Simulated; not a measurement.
# 6 CH3CN in a periodic box: molecular dynamics, part 2 of 3

The plan is to see how the packed molecules move, order and perhaps react. The start is relaxed first. Runs: 300 steps of 0.5 fs under a Langevin thermostat at 300 K; 400 steps of 0.5 fs under a Nosé-Hoover thermostat at 300 K. The molecules were packed at random to 0.784 g/cm³.

DFT PBE+D3(BJ), plane waves, PAW, scalar-relativistic, no spin polarisation.

**6. The trajectory**

One step in 12; energies are changes from step 0; msd is the mean square displacement from the start, the centre of mass held:

```
time (fs)  T (K)  potential energy change (meV/atom)  msd H (Å²)  msd N (Å²)  msd C (Å²)
      0.0    292                                 0.0       0.000       0.000       0.000
      6.0    166                                16.3       0.014       0.001       0.001
     12.0    164                                13.0       0.019       0.004       0.003
     18.0    190                                13.2       0.021       0.007       0.006
     24.0    178                                20.7       0.037       0.010       0.009
     30.0    224                                17.6       0.052       0.012       0.012
     36.0    224                                22.8       0.079       0.014       0.016
     42.0    216                                27.7       0.108       0.020       0.021
     48.0    241                                25.4       0.141       0.026       0.027
     54.0    226                                27.8       0.166       0.036       0.032
     60.0    221                                27.9       0.191       0.049       0.036
     66.0    239                                25.8       0.195       0.058       0.045
     72.0    220                                23.7       0.199       0.071       0.052
     78.0    246                                24.3       0.201       0.082       0.057
     84.0    274                                21.9       0.215       0.093       0.062
     90.0    267                                27.4       0.239       0.103       0.064
     96.0    286                                27.2       0.256       0.114       0.070
    102.0    274                                32.8       0.276       0.135       0.075
    108.0    315                                29.0       0.301       0.149       0.080
    114.0    271                                38.5       0.350       0.165       0.083
    120.0    284                                36.0       0.379       0.172       0.089
    126.0    259                                36.0       0.414       0.178       0.094
    132.0    340                                30.6       0.428       0.185       0.097
    138.0    296                                37.1       0.459       0.182       0.104
    144.0    318                                30.5       0.478       0.180       0.108
    150.0    311                                31.2       0.516       0.174       0.109
```

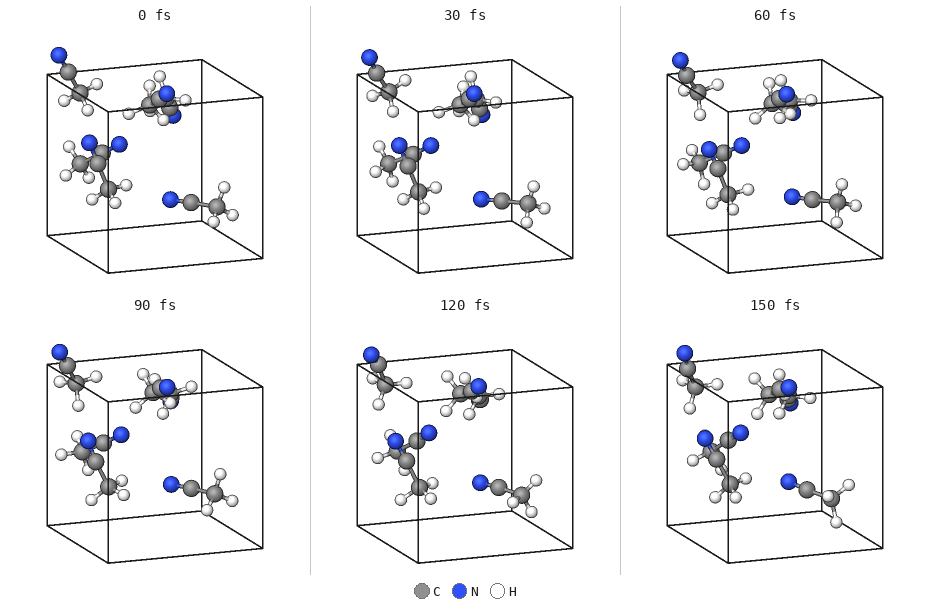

The system at six times, viewed slightly off an axis. Each atom of the cell is drawn once. Atoms are followed across the cell's faces. Sticks are the contacts of the first frame, kept unless stretched by 40 %.

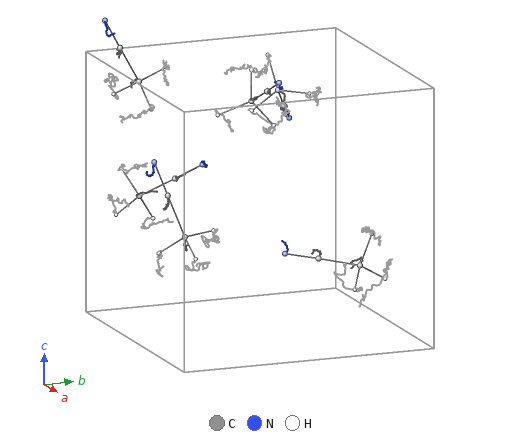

The track of every atom over the whole run, drawn from its starting place (pale balls).

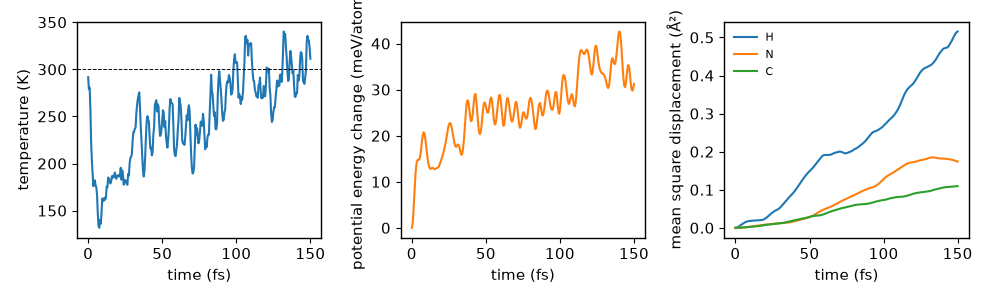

Time series of the run, each on its own scale. The dashed line is the set temperature.

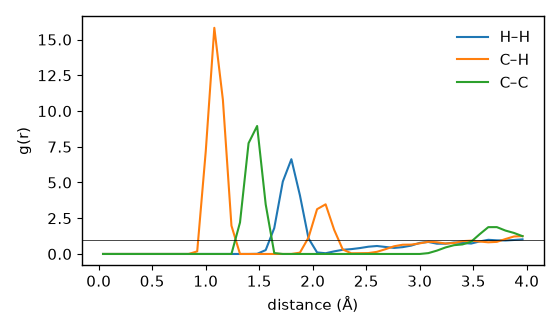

Pair distribution functions over the second half of the run, in bins of 0.08 Å, lightly smoothed, out to 4.0 Å.

First peaks of g(r) (not always the tallest), and, where a minimum follows, the mean number of second-named atoms round a first-named one up to the next minimum:

```
pair  peak (Å)  height  minimum (Å)  neighbours
 H–H      1.80     6.6         2.12         2.0
 C–H      1.08    15.8         1.32         1.5
 C–C      1.48     9.0         1.72         1.0
```

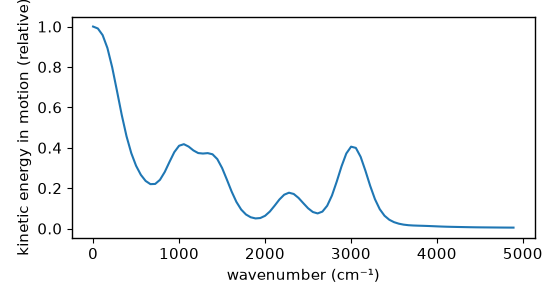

Power spectrum of the mass-weighted velocities; a run of 150 fs resolves no finer than about 440 cm⁻¹.

**7. Snapshots as a file**

Extended XYZ, with forces in eV/Å:

```xyz
36
Lattice="8.052 0.000 0.000 0.000 8.052 0.000 0.000 0.000 8.052" Properties=species:S:1:pos:R:3:forces:R:3 pbc="T T T" time_fs=50.0 T=246 dE=0.9504
C     6.470    6.117    2.433    0.399    1.333    0.446
C     5.322    5.262    2.410   -1.752   -1.334   -0.214
N     4.393    4.539    2.358    1.396    0.993    0.089
H     6.910    6.125    3.456   -0.080   -0.116   -0.276
H     7.242    5.731    1.732   -0.352    0.444    0.121
H     6.165    7.219    2.262    0.526   -1.745   -0.253
C     1.541    0.783    7.297   -0.101   -0.509   -0.542
C     2.108    0.009    8.396   -0.591    0.353   -0.843
N     2.522   -0.554    9.318    0.262   -0.342    0.515
H     1.516    1.822    7.674    0.004   -0.089   -0.619
H     2.135    0.629    6.334   -0.488    0.462    1.210
H     0.482    0.458    7.085    0.839    0.229    0.274
C     5.043    3.281    7.311   -0.311   -0.874    0.163
C     6.347    3.110    7.888    1.679    0.725    1.015
N     7.404    3.030    8.394   -1.082   -0.095   -0.570
H     4.302    3.366    8.135    0.260    0.330   -0.316
H     4.996    4.128    6.593   -0.032   -0.548    0.275
H     4.878    2.279    6.868   -0.461    0.443   -0.583
C     0.545    1.199    3.495   -1.288    1.388   -0.878
C     1.416    2.168    4.100   -0.428   -1.206   -0.721
N     2.255    2.762    4.610    1.090    1.204    0.845
H     0.395    1.433    2.413   -0.047    0.153    0.525
H     0.999    0.236    3.506    0.251   -1.086    0.418
H    -0.440    1.266    4.005    0.365   -0.476   -0.218
C     4.722    1.074    2.957   -1.074    1.442   -0.975
C     4.779    0.560    4.276   -0.609   -1.884    4.602
N     4.797    0.061    5.372   -0.003    1.710   -3.482
H     4.603    2.218    2.907    0.286   -1.276    0.212
H     5.663    0.765    2.530    0.498    0.302   -0.803
H     3.869    0.628    2.357    0.790    0.170    0.647
C     2.043    5.300    6.630    0.784   -1.041    1.099
C     0.910    5.795    5.953    0.027   -0.114    0.141
N     0.048    6.297    5.381   -1.241    0.528   -0.768
H     1.786    4.922    7.663    0.242    0.683   -0.700
H     2.419    4.406    6.094    0.115    0.380   -0.099
H     2.778    6.129    6.636    0.125   -0.535    0.264
36
Lattice="8.052 0.000 0.000 0.000 8.052 0.000 0.000 0.000 8.052" Properties=species:S:1:pos:R:3:forces:R:3 pbc="T T T" time_fs=100.0 T=308 dE=0.9206
C     6.401    5.902    2.393   -0.284    0.040    0.513
C     5.091    5.239    2.462   -0.045   -0.534   -0.368
N     4.125    4.575    2.489    0.893    0.725   -0.009
H     6.719    6.233    3.390    0.010   -0.194    0.153
H     7.158    5.257    1.967    0.220   -0.765    0.080
H     6.483    6.766    1.749   -0.697    0.566   -0.396
C     1.463    0.672    7.243    1.844    0.468   -0.603
C     2.160    0.035    8.346   -0.437   -0.329    0.419
N     2.678   -0.618    9.163   -0.090    0.492   -0.191
H     1.399    1.784    7.315    0.092   -0.779    0.048
H     2.103    0.369    6.365   -0.526    0.607    0.341
H     0.501    0.238    7.074   -0.902   -0.299    0.091
C     5.110    3.186    7.365   -0.142    1.177    0.725
C     6.457    3.164    7.908   -0.855   -0.593   -0.629
N     7.560    3.072    8.230    1.047    0.107    0.607
H     4.384    3.146    8.233    0.434   -0.403   -0.971
H     5.021    4.235    6.991   -0.273   -0.596   -0.253
H     5.005    2.439    6.548   -0.270    0.317    0.557
C     0.444    1.475    3.509    1.498   -1.096    0.552
C     1.572    2.127    4.174    1.400    0.831    0.820
N     2.459    2.637    4.766   -1.596   -1.051   -1.197
H     0.314    1.846    2.509   -0.201    0.443   -0.650
H     0.665    0.370    3.441   -0.254    0.803    0.139
H    -0.410    1.641    4.141   -0.798   -0.007    0.212
C     4.903    1.030    2.829   -0.493    0.004    0.439
C     4.825    0.380    4.128    0.409    0.332   -2.038
N     4.835   -0.039    5.194   -0.194   -0.765    1.895
H     4.189    1.857    2.982    0.497    0.487   -0.540
H     5.942    1.317    2.632   -0.202    0.421    0.041
H     4.542    0.445    1.976   -0.110   -0.328    0.308
C     2.222    5.285    6.434   -0.803    0.950   -1.568
C     0.957    5.872    5.922    0.356   -0.347    0.101
N    -0.089    6.185    5.508    0.531    0.041    0.143
H     1.909    4.572    7.161    0.089   -0.615    1.041
H     2.654    4.749    5.588    0.096   -0.267   -0.153
H     2.973    6.008    6.757   -0.244    0.159    0.340
36
Lattice="8.052 0.000 0.000 0.000 8.052 0.000 0.000 0.000 8.052" Properties=species:S:1:pos:R:3:forces:R:3 pbc="T T T" time_fs=150.0 T=311 dE=1.1242
C     6.325    5.837    2.146    1.846   -1.190   -1.525
C     5.148    5.024    2.388    1.835    1.646   -0.425
N     4.187    4.451    2.624   -1.721   -1.278    0.294
H     6.373    6.719    2.762   -0.482    0.766    0.017
H     7.240    5.301    2.526   -0.660   -0.011   -0.306
H     6.566    5.997    1.008   -0.752    0.016    1.935
C     1.435    0.681    7.060   -2.014   -1.144    0.349
C     2.070    0.022    8.181    0.314    0.650   -0.090
N     2.644   -0.349    9.119    0.001   -0.336    0.222
H     1.583    1.754    7.126    0.105    0.205   -0.056
H     1.767    0.258    6.106    0.143    0.155    0.099
H     0.303    0.459    7.153    1.458    0.425   -0.273
C     5.307    2.994    7.367    0.149    0.206   -0.042
C     6.639    3.027    7.940    0.987    0.493   -0.096
N     7.758    3.056    8.285   -0.993   -0.020    0.009
H     4.654    2.494    8.063   -0.551   -0.331    0.464
H     4.862    3.995    7.164    0.525   -0.463   -0.037
H     5.357    2.359    6.477   -0.234    0.171   -0.250
C     0.591    1.831    3.545    0.712   -0.228   -0.455
C     1.767    2.259    4.333   -1.006   -0.052   -0.821
N     2.743    2.520    4.901    0.065    0.154    0.102
H     0.523    2.386    2.566    0.013   -0.112    0.879
H     0.846    0.784    3.243   -0.486    0.356    0.260
H    -0.373    1.878    4.106    0.699   -0.014   -0.257
C     4.990    1.089    2.991    0.763   -0.678   -0.828
C     4.858    0.440    4.272   -0.376    0.338   -1.106
N     4.533   -0.036    5.269    0.012   -0.689    1.329
H     4.519    2.085    3.075    0.830    0.223   -0.147
H     6.053    0.956    2.590   -1.152    0.920    0.512
H     4.366    0.563    2.244   -0.066   -0.205    0.281
C     2.181    5.234    6.386   -0.892    0.794    0.191
C     0.895    5.714    5.864    0.194    0.278   -0.475
N    -0.060    6.204    5.403    0.293   -0.415    0.251
H     1.960    4.837    7.414    0.761    0.078   -0.769
H     2.645    4.570    5.662   -0.200   -0.813    0.145
H     2.875    6.091    6.348   -0.119    0.104    0.618
```

On run 1: Against a set 300 K the second half averages 283 K with a spread of 28 K (in equilibrium 36 atoms would scatter by about 41 K, over a far longer run). Over the second half H atoms stand 0.6 Å (root mean square) from where they began, and the farthest move is 1.2 Å.

**8. Run 2**

400 steps of 0.5 fs under a Nosé-Hoover thermostat at 300 K, starting from the last frame of an earlier run, with new velocities.

File input.yaml:

```yaml
accuracy: low
crystal:
  lattice:
    - [8.051748, 0.0, 0.0]
    - [0.0, 8.051748, 0.0]
    - [0.0, 0.0, 8.051748]
  atoms:
    - { symbol: C, position: [0.78556969, 0.72494557, 0.26650785] }
    - { symbol: C, position: [0.63941728, 0.62399465, 0.29661009] }
    - { symbol: "N", position: [0.52001682, 0.55279021, 0.32593639] }
    - { symbol: H, position: [0.79148289, 0.8344747, 0.34297857] }
    - { symbol: H, position: [0.89925076, 0.65836062, 0.31369408] }
    - { symbol: H, position: [0.81543542, 0.74477267, 0.12518426] }
    - { symbol: C, position: [0.17828575, 0.08458043, 0.87687789] }
    - { symbol: C, position: [0.25701888, 0.00268031, 1.01604215] }
    - { symbol: "N", position: [0.32838255, -0.04335691, 1.13250392] }
    - { symbol: H, position: [0.19663981, 0.21778778, 0.88497705] }
    - { symbol: H, position: [0.2194616, 0.03209858, 0.75835235] }
    - { symbol: H, position: [0.03766747, 0.05703969, 0.88843849] }
    - { symbol: C, position: [0.65906389, 0.37189438, 0.91497792] }
    - { symbol: C, position: [0.82452817, 0.3759725, 0.98614762] }
    - { symbol: "N", position: [0.96353726, 0.37949221, 1.02892332] }
    - { symbol: H, position: [0.57807783, 0.30976966, 1.00136941] }
    - { symbol: H, position: [0.60379078, 0.49621143, 0.88972606] }
    - { symbol: H, position: [0.66532473, 0.29298409, 0.80437677] }
    - { symbol: C, position: [0.07338872, 0.22745165, 0.44030101] }
    - { symbol: C, position: [0.21947471, 0.28055157, 0.53820632] }
    - { symbol: "N", position: [0.34071217, 0.31294102, 0.6086913] }
    - { symbol: H, position: [0.06496637, 0.29634854, 0.31867754] }
    - { symbol: H, position: [0.1051127, 0.09736362, 0.40277526] }
    - { symbol: H, position: [-0.04629625, 0.23321844, 0.50998106] }
    - { symbol: C, position: [0.61971756, 0.13526991, 0.37152032] }
    - { symbol: C, position: [0.60332703, 0.0546419, 0.53062718] }
    - { symbol: "N", position: [0.56297529, -0.0044938, 0.65436046] }
    - { symbol: H, position: [0.56124401, 0.25890972, 0.38194082] }
    - { symbol: H, position: [0.75173833, 0.11876642, 0.32163478] }
    - { symbol: H, position: [0.54224476, 0.06989139, 0.27868813] }
    - { symbol: C, position: [0.27090807, 0.65009919, 0.79318261] }
    - { symbol: C, position: [0.11115257, 0.709706, 0.72826985] }
    - { symbol: "N", position: [-0.00751735, 0.77049301, 0.67105383] }
    - { symbol: H, position: [0.24341481, 0.60075621, 0.92080141] }
    - { symbol: H, position: [0.3285528, 0.56759029, 0.70320506] }
    - { symbol: H, position: [0.35706068, 0.75650681, 0.78841381] }
basis:
  ecutwfc: 420.0
kpoints:
  mp_grid: { grid: [1, 1, 1] }
hamiltonian:
  xc: pbe
  dispersion: d3bj
scf:
  occupations: { method: fermi_dirac, width: 0.05 }
  lower_state_search: "off"
md:
  timestep: 0.5
  n_steps: 400
  ensemble: nvt_nose_hoover
  temperature: 300.0
  initial_velocities: maxwell_boltzmann
  seed: 713663
  nose_hoover: { tau: 50.0, chain_length: 3 }
```

The run is started by

```bash
$ dft run input.yaml --threads 1 --pin off --max-ram 3072MiB --backend cpu --events-out ev --progress --plain --runs-dir out
```

Log, cut to the lines that bear on the results:

```text
Warning: md: disabling space-group detection — thermal motion breaks the input geometry's symmetry, so no spatial operation reduces the k-mesh or symmetrises the density; time reversal is kept, so that k and −k are solved as one point where they differ and the mesh holds both, and exact [...]
Warning: RAYON_NUM_THREADS=1 ignored (pool sized by the plan → 1); use --threads N
[...]
Pseudopotentials: kind: paw
Pseudopotential: C, paw, valence charge 4, recommended cutoff 420 eV (normal), C.paw
Pseudopotential: N, paw, valence charge 5, recommended cutoff 420 eV (normal), N.paw
[...]
md step     6: t =     3.00 fs  T =   298.9 K  F+E_penalty+E_count = -5601.17093174 eV  E_kin = 1.352277 eV  conserved = -5599.81873406 eV  (4 SCF iters)
[...]
md step     9: t =     4.50 fs  T =   290.7 K  F+E_penalty+E_count = -5601.13372003 eV  E_kin = 1.315345 eV  conserved = -5599.81854179 eV  (4 SCF iters)
[...]
md step    11: t =     5.50 fs  T =   277.6 K  F+E_penalty+E_count = -5601.07319831 eV  E_kin = 1.255878 eV  conserved = -5599.81757799 eV  (5 SCF iters)
md step    12: t =     6.00 fs  T =   273.4 K  F+E_penalty+E_count = -5601.05377214 eV  E_kin = 1.236748 eV  conserved = -5599.81735060 eV  (4 SCF iters)
```

**9. More of the same log: dynamics from the last frame of the run before**

Output, continued, cut to the lines that bear on the results:

```text
md step    13: t =     6.50 fs  T =   272.0 K  F+E_penalty+E_count = -5601.04726124 eV  E_kin = 1.230331 eV  conserved = -5599.81734751 eV  (4 SCF iters)
[...]
md step    27: t =    13.50 fs  T =   289.9 K  F+E_penalty+E_count = -5601.12588342 eV  E_kin = 1.311447 eV  conserved = -5599.81826510 eV  (5 SCF iters)
[...]
  atom   5  H     -0.00438132     0.40190032     0.25837413
  atom   6  H     -0.30191609    -0.24841935    -0.46030226
  atom   7  C     -1.25555994    -0.33298223    -1.61183875
  atom   8  C     -0.24517443     0.36638262     0.67094382
[...]
--- Band table (eV) ---
[...]
--- MD trajectory: 400 steps, t = 0.0 → 200.0 fs ---
  final state: T = 281.9 K   F+E_penalty+E_count = -5601.30670981 eV   E_kin = 1.275335 eV
  conserved energy: peak-to-peak 6.841e-3 eV (1.900e-4 eV/atom) over 200.0 fs
```

It took 13 min on 1 thread of Arm Neoverse V2, shared host; peak memory 0.48 GiB.

**10. What the atoms did**

One step in 21; energies are changes from step 0; msd is the mean square displacement from the start, the centre of mass held:

```
time (fs)  T (K)  potential energy change (meV/atom)  conserved energy change (meV/atom)  msd H (Å²)  msd C (Å²)  msd N (Å²)
      0.0    300                                 0.0                                0.00       0.000       0.000       0.000
     10.5    272                                 3.6                                0.00       0.050       0.005       0.003
     21.0    238                                 8.1                                0.00       0.089       0.018       0.011
     31.5    293                                 1.8                               -0.02       0.136       0.036       0.018
     42.0    299                                 2.2                               -0.03       0.210       0.055       0.029
     52.5    322                                 0.9                               -0.04       0.278       0.081       0.051
     63.0    326                                 2.2                               -0.03       0.368       0.107       0.074
     73.5    322                                 5.1                               -0.01       0.510       0.133       0.101
     84.0    357                                 3.9                                0.05       0.727       0.163       0.134
     94.5    366                                 5.5                                0.07       0.912       0.208       0.173
    105.0    337                                11.1                                0.08       1.210       0.261       0.212
    115.5    354                                 9.9                                0.08       1.442       0.321       0.270
    126.0    407                                 3.3                                0.05       1.614       0.387       0.351
    136.5    382                                 5.0                                0.04       1.789       0.462       0.428
    147.0    389                                 0.4                                0.01       2.032       0.531       0.513
    157.5    335                                 2.0                               -0.02       2.186       0.607       0.614
    168.0    317                                -1.0                               -0.04       2.363       0.684       0.704
    178.5    350                                -8.7                               -0.06       2.632       0.760       0.774
    189.0    303                                -5.1                               -0.06       2.774       0.837       0.866
    199.5    284                                -3.8                               -0.05       2.917       0.913       0.976
    200.0    282                                -3.7                               -0.06       2.920       0.916       0.981
```

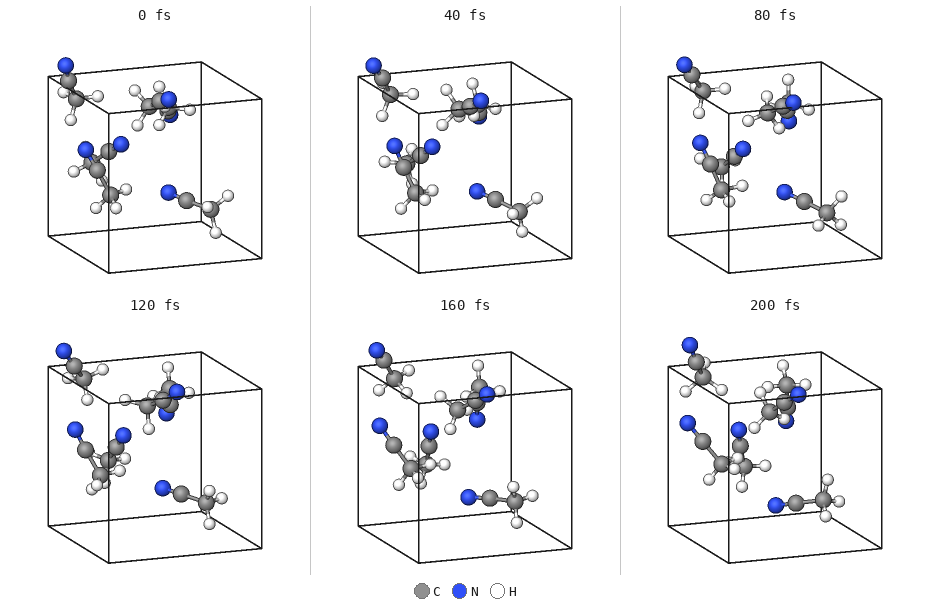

The system at six times, viewed slightly off an axis. Each atom of the cell is drawn once. Atoms are followed across the cell's faces. Sticks are the contacts of the first frame, kept unless stretched by 40 %.

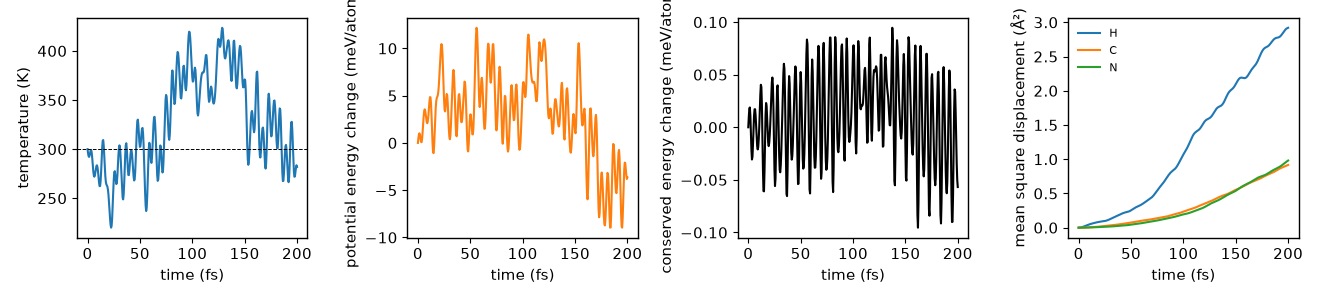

Time series of the run, each on its own scale. The dashed line is the set temperature.

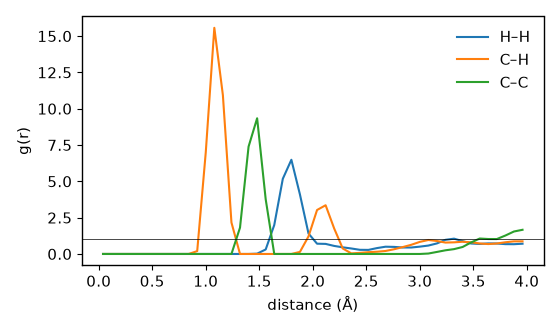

Pair distribution functions over the second half of the run, in bins of 0.08 Å, lightly smoothed, out to 4.0 Å.

First peaks of g(r) (not always the tallest), and, where a minimum follows, the mean number of second-named atoms round a first-named one up to the next minimum:

```
pair  peak (Å)  height  minimum (Å)  neighbours
 H–H      1.80     6.5         2.52         2.6
 C–H      1.08    15.6         1.32         1.5
 C–C      1.48     9.3         1.64         1.0
```

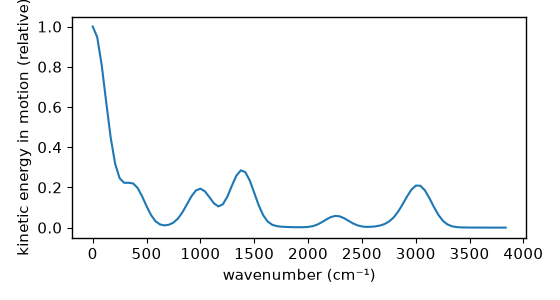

Power spectrum of the mass-weighted velocities; a run of 200 fs resolves no finer than about 330 cm⁻¹.

(Continued in part 3 of 3.)
